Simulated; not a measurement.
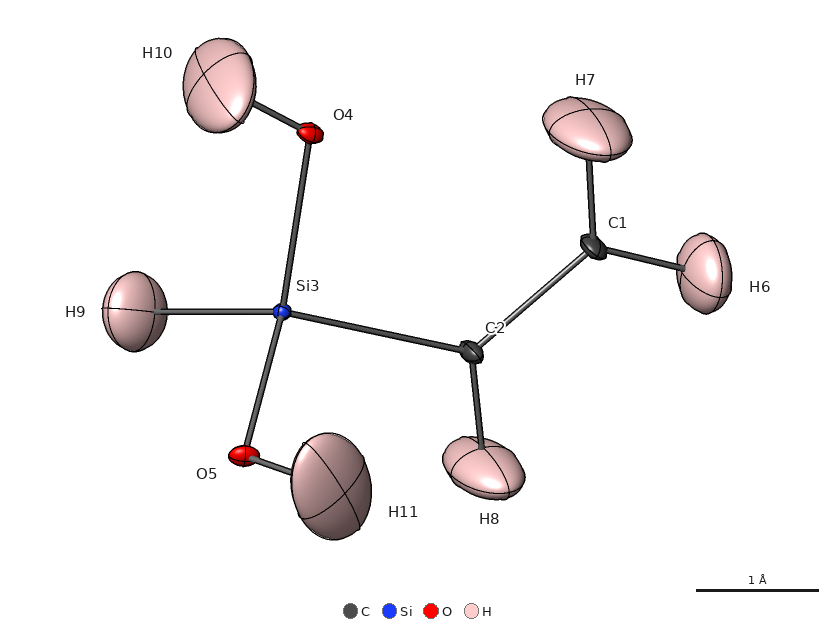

Displacement ellipsoids at the 50 % level, enlarged 1.5 times, from the internal vibrations of the free molecule (harmonic, no overall translation or rotation; no half-axis is drawn under 0.075 Å). Vibrations computed with RKS PBE0-D4/def2-TZVP. Temperature: 0 K (zero-point motion alone).

Give the displacement parameters, one line for each set of equivalent atoms.

```csv
atom,U_eq (Å²),rms amplitudes (Å)
C1,0.0029,"0.031, 0.055, 0.068"
C2,0.0025,"0.035, 0.042, 0.066"
Si3,0.00077,"0.024, 0.026, 0.032"
O4,0.0019,"0.032, 0.042, 0.053"
O5,0.0020,"0.032, 0.042, 0.055"
H6,0.0175,"0.086, 0.135, 0.164"
H7,0.0252,"0.080, 0.146, 0.219"
H8,0.0234,"0.081, 0.126, 0.219"
H9,0.0172,"0.090, 0.142, 0.153"
H10,0.0326,"0.080, 0.151, 0.262"
H11,0.0293,"0.074, 0.161, 0.238"
```

Time and hardware: a run of the PBE0-D4/def2-TZVP vibrational analysis behind this (11 atoms in its input) took 2.1 min of wall time on 4 threads of Arm Neoverse V2. The host was shared, so the time is rough. The program was a development build.
